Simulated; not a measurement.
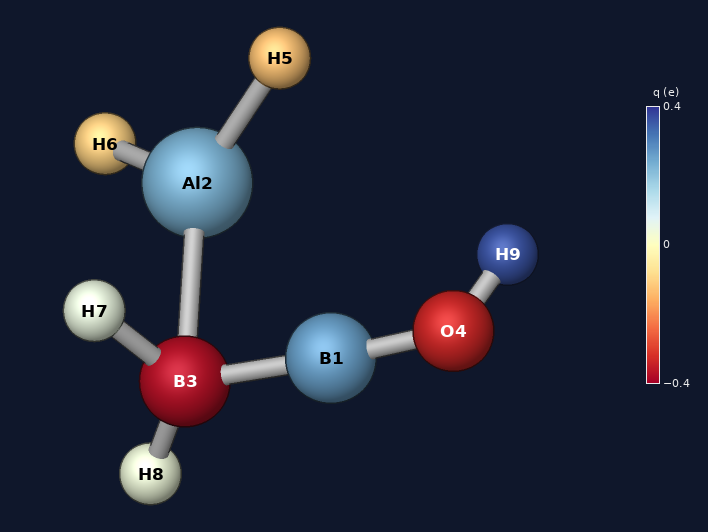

Atoms are coloured by their Mulliken charges. The geometry was computed by an optimisation with PBE0-D4/def2-TZVP. No frequency run is at hand to confirm it as a minimum. Level of theory: RKS PBE0-D4/def2-TZVP.

List the Mulliken charges.

```
atom  value (e)
  B1       0.25
 Al2       0.23
  B3      −0.37
  O4      −0.33
  H5      −0.12
  H6      −0.10
  H7       0.05
  H8       0.04
  H9       0.36
```

Mulliken values depend strongly on the basis set and can even reverse the polarity of a bond.

Run time: the PBE0-D4/def2-TZVP run behind this (9 atoms in its input) took 99 s (wall time) on 2 threads of Arm Neoverse V2. The host was shared with other jobs. The program was a development build.
